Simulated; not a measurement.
C2H2FSi (SMILES [C-]#C[SiH2]F) (charge −1)

```xyz
6

C    -0.3705    2.0202    1.8487
C    -0.4787    0.9102    1.2691
F     0.4428   -1.7450    0.5652
Si   -0.7718   -0.5949    0.3986
H    -0.8681   -0.4627   -1.0937
H    -1.9850   -1.3624    0.8377
```

Geometry: B3LYP-D3(BJ)/def2-SVPD.

All numbers below come from isolated molecule in a Gaussian basis; Kohn-Sham density functional theory, functional PBE0.

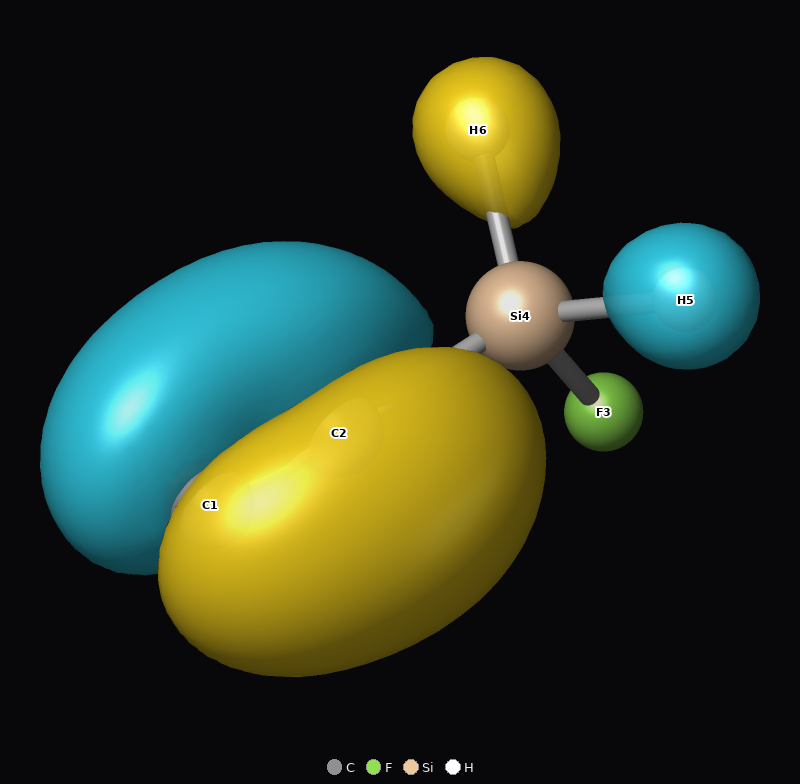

Figure 1. The HOMO−1 at ±0.1 Å⁻³ᐟ² (yellow and cyan are the two phases), seen at an oblique angle.

Describe this orbital and give its energy.

Answer. By Hirshfeld shares it lies mainly on C2 (about 45 %) and C1 (about 40 %); π-bonding across C2–C1. Its energy is −2.15 eV.

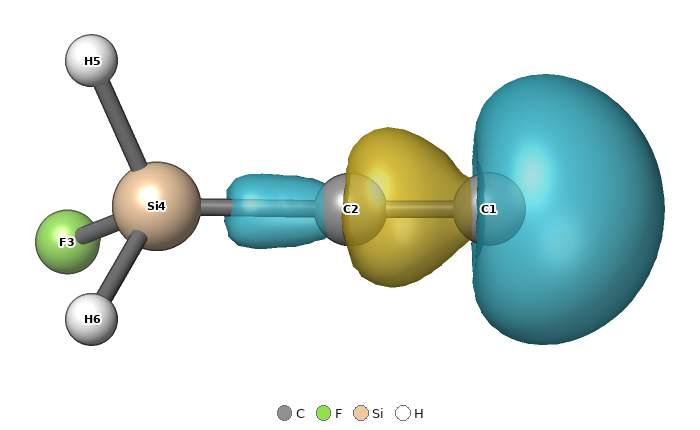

Figure 2. The HOMO at ±0.15 Å⁻³ᐟ² (yellow and cyan are the two phases), seen from one side.

Describe this orbital and give its energy.

Answer. It lies mainly on C1 (about 85 %) and C2 (about 15 %). Its energy is −2.04 eV.

The run behind this (6 atoms in its input) took 3.6 s on 2 threads of Arm Neoverse V1. The command was `dft run input.yaml --threads 2 --pin off --max-ram 4350MiB --events-out events.jsonl --progress --plain --runs-dir runs`. The host was shared, and the program was a development build.
